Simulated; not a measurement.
## C$_{2}$H$_{5}$Al (charge +1): geometry relaxation (part 1 of 2)

C$_{2}$H$_{5}$Al, charge +1, multiplicity 2, computed with HF/6-31G*, UHF.

The geometry was optimised with HF/6-31G*. Figures and captions count atoms from 1; the log counts them from 0 in places.

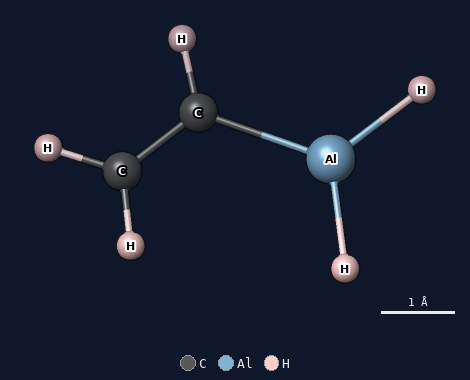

The structure as given in the input (ball-and-stick view, seen at a tilt). Sticks mark near contacts.

### Input
```yaml
crystal:
  periodic: [false, false, false]
  atoms:
    - symbol: C
      position_ang: [-1.037593, 0.843651, -0.358461]
    - symbol: C
      position_ang: [0.184829, 0.643526, 0.130927]
    - symbol: Al
      position_ang: [0.932355, -1.153075, 0.261298]
    - symbol: H
      position_ang: [-1.658962, 0.030891, -0.699443]
    - symbol: H
      position_ang: [-1.482170, 1.823529, -0.444967]
    - symbol: H
      position_ang: [0.726972, 1.524942, 0.445780]
    - symbol: H
      position_ang: [2.387294, -1.402932, 0.842089]
    - symbol: H
      position_ang: [0.039275, -2.367731, -0.233024]
basis:
  gaussian:
    orbitals: "6-31G*"
total_charge: 1
magnetization:
  spin_polarized: true
  initial_magnetization: 1
hamiltonian:
  xc: hf
relax: {}
```

Run on 1 thread of Arm Neoverse V2, 24 GiB of memory available, shared host.

Run as:
```bash
dft run input.yaml --threads 1 --pin off --max-ram 3480MiB --events-out events.jsonl --progress --plain --runs-dir runs
```

### Log
```
The last accepted step is kept in runs//last_step.txt (removed where the run ends without a failure and the disk answers)
Functional definition: HF
  name "HF"
  exchange = exact_x
  correlation = 0
670 factors; integrals over basis functions are off by at most 4.6e-4 eV
mean field evaluation 1: about -8705.4636 eV, gradient 3.0e1 eV
mean field evaluation 2: about -8705.5248 eV, gradient 2.9e1 eV
mean field evaluation 4: about -8712.0853 eV, gradient 8.4e0 eV
mean field evaluation 8: about -8712.6987 eV, gradient 3.0e-1 eV
mean field evaluation 16: about -8709.0614 eV, gradient 1.2e1 eV
mean field evaluation 32: about -8711.7164 eV, gradient 1.5e0 eV
mean field evaluation 64: about -8710.7473 eV, gradient 7.0e0 eV
mean field evaluation 96: about -8709.5201 eV, gradient 4.2e0 eV
mean field -8712.70084312 eV, -320.1858503040 hartree, gradient 2.1e-5 eV, S^2 0.753901; 2 other end points of the search recorded, 0 dependent functions left out
the calculation of the forces begins
reference -8712.70084312 eV, -320.1858503040 hartree; 15, 14 occupied and 44, 45 virtual orbitals, 670 factors
relax step   1: F+E_penalty+E_count = -8712.70084312 eV  Δ(F+E_penalty+E_count) = +0.000e0 eV  max|allowed force component| = 4.663e0 eV/Å  Δτ_max = 0.0000 Å  (212 SCF iters, accepted)
these checks for a lower state are left out or cut short: starts, cluster_reference, orbital_swaps, neighbouring_geometries, increment
670 factors; integrals over basis functions are off by at most 4.6e-4 eV
mean field evaluation 128: about -8711.9017 eV, gradient 4.0e0 eV
mean field -8713.08695490 eV, -320.2000396503 hartree, gradient 2.2e-5 eV, S^2 0.753988; 1 other end points of the search recorded, 0 dependent functions left out
[... from here on the field's lines of each further geometry are left out, up to the last ...]
relax step   2: F+E_penalty+E_count = -8713.08695490 eV  Δ(F+E_penalty+E_count) = -3.861e-1 eV  max|allowed force component| = 9.234e-1 eV/Å  Δτ_max = 0.1427 Å  (121 SCF iters, accepted)
relax step   3: F+E_penalty+E_count = -8713.13379616 eV  Δ(F+E_penalty+E_count) = -4.684e-2 eV  max|allowed force component| = 1.598e-1 eV/Å  Δτ_max = 0.0919 Å  (119 SCF iters, accepted)
relax step   4: F+E_penalty+E_count = -8713.13540258 eV  Δ(F+E_penalty+E_count) = -1.606e-3 eV  max|allowed force component| = 3.077e-2 eV/Å  Δτ_max = 0.0172 Å  (109 SCF iters, accepted)
relax step   5: F+E_penalty+E_count = -8713.13570514 eV  Δ(F+E_penalty+E_count) = -3.026e-4 eV  max|allowed force component| = 5.154e-2 eV/Å  Δτ_max = 0.0107 Å  (101 SCF iters, accepted)
relax step   6: F+E_penalty+E_count = -8713.13601401 eV  Δ(F+E_penalty+E_count) = -3.089e-4 eV  max|allowed force component| = 6.255e-2 eV/Å  Δτ_max = 0.0122 Å  (107 SCF iters, accepted)
relax step   7: F+E_penalty+E_count = -8713.14943649 eV  Δ(F+E_penalty+E_count) = -1.342e-2 eV  max|allowed force component| = 2.583e-1 eV/Å  Δτ_max = 0.1020 Å  (83 SCF iters, accepted)
relax step   8: F+E_penalty+E_count = -8713.22508934 eV  Δ(F+E_penalty+E_count) = -7.565e-2 eV  max|allowed force component| = 8.708e-1 eV/Å  Δτ_max = 0.2000 Å  (52 SCF iters, accepted)
relax step   9: F+E_penalty+E_count = -8713.25989304 eV  Δ(F+E_penalty+E_count) = -3.480e-2 eV  max|allowed force component| = 1.386e0 eV/Å  Δτ_max = 0.1953 Å  (43 SCF iters, accepted)
relax step  10: F+E_penalty+E_count = -8713.28293746 eV  Δ(F+E_penalty+E_count) = -2.304e-2 eV  max|allowed force component| = 6.844e-1 eV/Å  Δτ_max = 0.0842 Å  (44 SCF iters, accepted)
relax step  11: F+E_penalty+E_count = -8713.22289217 eV  Δ(F+E_penalty+E_count) = +6.005e-2 eV  max|allowed force component| = 1.954e0 eV/Å  Δτ_max = 0.1570 Å  (50 SCF iters, rejected (line search))
relax step  12: F+E_penalty+E_count = -8713.30500176 eV  Δ(F+E_penalty+E_count) = -2.206e-2 eV  max|allowed force component| = 2.727e-1 eV/Å  Δτ_max = 0.0744 Å  (45 SCF iters, accepted)
relax step  13: F+E_penalty+E_count = -8713.29969063 eV  Δ(F+E_penalty+E_count) = +5.311e-3 eV  max|allowed force component| = 2.805e-1 eV/Å  Δτ_max = 0.0988 Å  (45 SCF iters, rejected (line search))
relax step  14: F+E_penalty+E_count = -8713.31168968 eV  Δ(F+E_penalty+E_count) = -6.688e-3 eV  max|allowed force component| = 1.244e-1 eV/Å  Δτ_max = 0.0479 Å  (45 SCF iters, accepted)
relax step  15: F+E_penalty+E_count = -8713.31308620 eV  Δ(F+E_penalty+E_count) = -1.397e-3 eV  max|allowed force component| = 7.375e-2 eV/Å  Δτ_max = 0.0361 Å  (39 SCF iters, accepted)
relax step  16: F+E_penalty+E_count = -8713.31500259 eV  Δ(F+E_penalty+E_count) = -1.916e-3 eV  max|allowed force component| = 7.691e-2 eV/Å  Δτ_max = 0.0632 Å  (45 SCF iters, accepted)
relax step  17: F+E_penalty+E_count = -8713.31607994 eV  Δ(F+E_penalty+E_count) = -1.077e-3 eV  max|allowed force component| = 1.526e-1 eV/Å  Δτ_max = 0.1083 Å  (43 SCF iters, accepted)
relax step  18: F+E_penalty+E_count = -8713.31704221 eV  Δ(F+E_penalty+E_count) = -9.623e-4 eV  max|allowed force component| = 1.453e-1 eV/Å  Δτ_max = 0.0130 Å  (38 SCF iters, accepted)
relax step  19: F+E_penalty+E_count = -8713.31779411 eV  Δ(F+E_penalty+E_count) = -7.519e-4 eV  max|allowed force component| = 8.360e-2 eV/Å  Δτ_max = 0.0078 Å  (35 SCF iters, accepted)
relax step  20: F+E_penalty+E_count = -8713.31820720 eV  Δ(F+E_penalty+E_count) = -4.131e-4 eV  max|allowed force component| = 3.656e-2 eV/Å  Δτ_max = 0.0268 Å  (38 SCF iters, accepted)
relax step  21: F+E_penalty+E_count = -8713.31821281 eV  Δ(F+E_penalty+E_count) = -5.613e-6 eV  max|allowed force component| = 6.483e-2 eV/Å  Δτ_max = 0.0267 Å  (39 SCF iters, accepted)
relax step  22: F+E_penalty+E_count = -8713.31843312 eV  Δ(F+E_penalty+E_count) = -2.203e-4 eV  max|allowed force component| = 1.398e-2 eV/Å  Δτ_max = 0.0050 Å  (38 SCF iters, accepted)
the calculation of the forces begins
reference -8713.31846765 eV, -320.2085475867 hartree; 15, 14 occupied and 44, 45 virtual orbitals, 670 factors
relax step  23: F+E_penalty+E_count = -8713.31846765 eV  Δ(F+E_penalty+E_count) = -3.453e-5 eV  max|allowed force component| = 6.355e-3 eV/Å  Δτ_max = 0.0041 Å  (36 SCF iters, accepted)
670 factors; integrals over basis functions are off by at most 5.8e-4 eV
mean field evaluation 320: about -8713.3184 eV, gradient 5.0e-2 eV
```

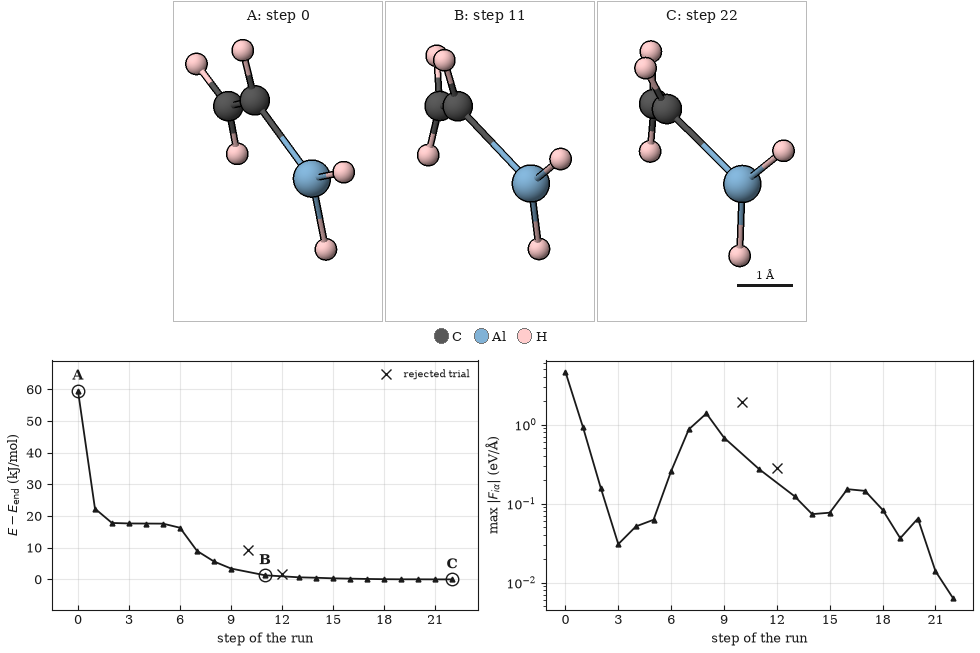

Frames of the relaxation (ball-and-stick view, seen at a tilt) above the curves, on which the letters mark them (the first geometry is step 0 here and step 1 in the log).

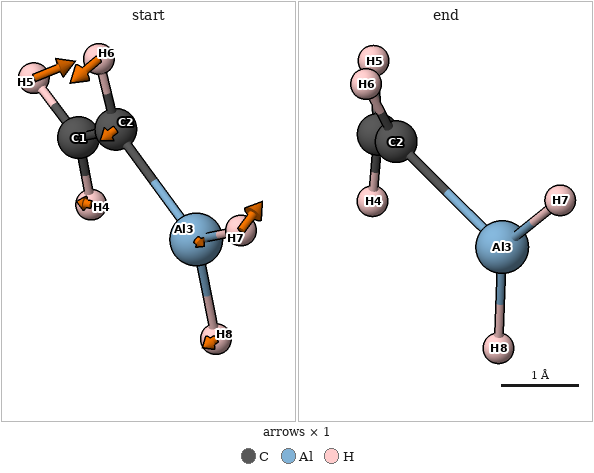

Before (left) and after (right) the relaxation, at one scale (ball-and-stick view, seen at a tilt). The orange arrows give the displacements, at true length. After 22 geometry steps the energy has fallen by 59.6 kJ/mol. The largest force component goes from 4.7 to 0.0064 eV/Å. The line search rejected the trial steps at points 10, 12 (counted from 0) and went back. The largest move after the best rigid fit is that of H5, 0.61 Å. By element the largest moves are H 0.61 Å, C 0.28 Å, Al 0.16 Å. Among the contacts that change: C2–Al3 1.950 → 2.109 Å, C1–C2 1.332 → 1.367 Å, Al3–H7 1.586 → 1.555 Å, Al3–H8 1.587 → 1.558 Å. Among the angles that change: H7–Al3–H8 120.6° → 139.5°, C2–Al3–H7 121.4° → 111.0°, C2–Al3–H8 117.9° → 109.5°. (Atoms are counted from 1 in the order of the input.)

```
mean field -8713.31846765 eV, -320.2085475867 hartree, gradient 2.4e-5 eV, S^2 0.798282; 1 other end points of the search recorded, 0 dependent functions left out
the calculation of the forces begins
reference -8713.31846765 eV, -320.2085475867 hartree; 15, 14 occupied and 44, 45 virtual orbitals, 670 factors
Total energy: -8713.31846765 eV, -320.2085475867 hartree
Atom 0 at    -1.044334     0.875211    -0.423048 Å, force    -0.000426     0.000167    -0.001257 eV/Å
Atom 1 at     0.034971     0.570761     0.358048 Å, force     0.006355    -0.004268    -0.000097 eV/Å
Atom 2 at     1.013428    -1.293212     0.228662 Å, force    -0.002857     0.002888     0.000099 eV/Å
Atom 3 at    -1.823207     0.157476    -0.621890 Å, force    -0.003433     0.000691     0.000239 eV/Å
Atom 4 at    -1.121390     1.832573    -0.916353 Å, force     0.001112    -0.000209    -0.000908 eV/Å
Atom 5 at     0.519563     1.345952     0.937563 Å, force    -0.001388     0.001219     0.002347 eV/Å
Atom 6 at     2.549050    -1.130148     0.410598 Å, force    -0.000121     0.001028    -0.000650 eV/Å
Atom 7 at    -0.036081    -2.415810    -0.029381 Å, force     0.000757    -0.001516     0.000227 eV/Å
Dipole moment:    -0.324326     0.442281    -0.083613 e Å
```

### Trajectory as extended XYZ (Å, eV, eV/Å), 23 frames, from step=1 to step=23
```
8
Properties=species:S:1:pos:R:3:forces:R:3 step=1 energy=-8712.70084
C    -1.0376    0.8437   -0.3585   -4.6628   1.1188  -1.8308
C     0.1848    0.6435    0.1309    3.6217   0.5968   1.5697
Al    0.9324   -1.1531    0.2613    1.4981  -2.6690   0.3553
H    -1.6590    0.0309   -0.6994    0.0330  -0.0236   0.0114
H    -1.4822    1.8235   -0.4450    0.0183  -0.0051   0.0071
H     0.7270    1.5249    0.4458   -0.0082  -0.0215  -0.0055
H     2.3873   -1.4029    0.8421   -0.3202   0.4408  -0.0890
H     0.0393   -2.3677   -0.2330   -0.1799   0.5628  -0.0182
8
Properties=species:S:1:pos:R:3:forces:R:3 step=2 energy=-8713.08696
C    -1.0782    0.8450   -0.3753   -0.8536   0.3196  -0.3237
C     0.2001    0.5885    0.1317    0.4780   0.4380   0.2438
Al    1.0180   -1.2599    0.2862    0.1440  -0.9234  -0.0334
H    -1.7225    0.0537   -0.7236    0.1469  -0.0642   0.0548
H    -1.4907    1.8400   -0.4468    0.1262  -0.0146   0.0510
H     0.7570    1.4581    0.4516   -0.1233   0.1063  -0.0408
H     2.4728   -1.2984    0.8882   -0.2761  -0.0109  -0.1160
H    -0.0644   -2.2842   -0.2678    0.3581   0.1492   0.1642
8
Properties=species:S:1:pos:R:3:forces:R:3 step=3 energy=-8713.13380
C    -1.0921    0.8723   -0.3783   -0.1598   0.0661  -0.0588
C     0.1987    0.6134    0.1338   -0.0060  -0.0124  -0.0051
Al    1.0199   -1.2995    0.2830    0.0206  -0.1030  -0.0016
H    -1.7256    0.0719   -0.7229    0.0594  -0.0036   0.0244
H    -1.4993    1.8681   -0.4478    0.0651  -0.0019   0.0263
H     0.7396    1.4953    0.4482   -0.0132  -0.0149  -0.0063
H     2.4588   -1.3238    0.8798   -0.0230   0.0060  -0.0090
H    -0.0082   -2.3550   -0.2515    0.0570   0.0637   0.0301
8
Properties=species:S:1:pos:R:3:forces:R:3 step=4 energy=-8713.13540
C    -1.1000    0.8791   -0.3805   -0.0167  -0.0120  -0.0164
C     0.1904    0.6058    0.1293   -0.0077   0.0014   0.0016
Al    1.0275   -1.3070    0.2853   -0.0249   0.0113  -0.0115
H    -1.7377    0.0836   -0.7265    0.0154   0.0024   0.0105
H    -1.4934    1.8801   -0.4448    0.0308  -0.0013   0.0139
H     0.7350    1.4845    0.4455   -0.0009   0.0015  -0.0001
H     2.4644   -1.3227    0.8821    0.0045   0.0172   0.0039
H     0.0059   -2.3606   -0.2463   -0.0004  -0.0205  -0.0019
8
Properties=species:S:1:pos:R:3:forces:R:3 step=5 energy=-8713.13571
C    -1.0996    0.8810   -0.3834   -0.0097  -0.0140   0.0515
C     0.1886    0.6029    0.1294   -0.0077  -0.0017  -0.0290
Al    1.0253   -1.3099    0.2838   -0.0060   0.0232   0.0012
H    -1.7413    0.0871   -0.7244    0.0050   0.0055  -0.0138
H    -1.4878    1.8839   -0.4432    0.0153   0.0024  -0.0160
H     0.7348    1.4802    0.4462    0.0036  -0.0021   0.0081
H     2.4618   -1.3123    0.8820    0.0047   0.0045   0.0019
H     0.0102   -2.3701   -0.2461   -0.0050  -0.0178  -0.0040
```

Run time: the run behind this (8 atoms in its input) took 22 s of wall time on one thread of Arm Neoverse V2. The machine was shared, and the program was a development build.
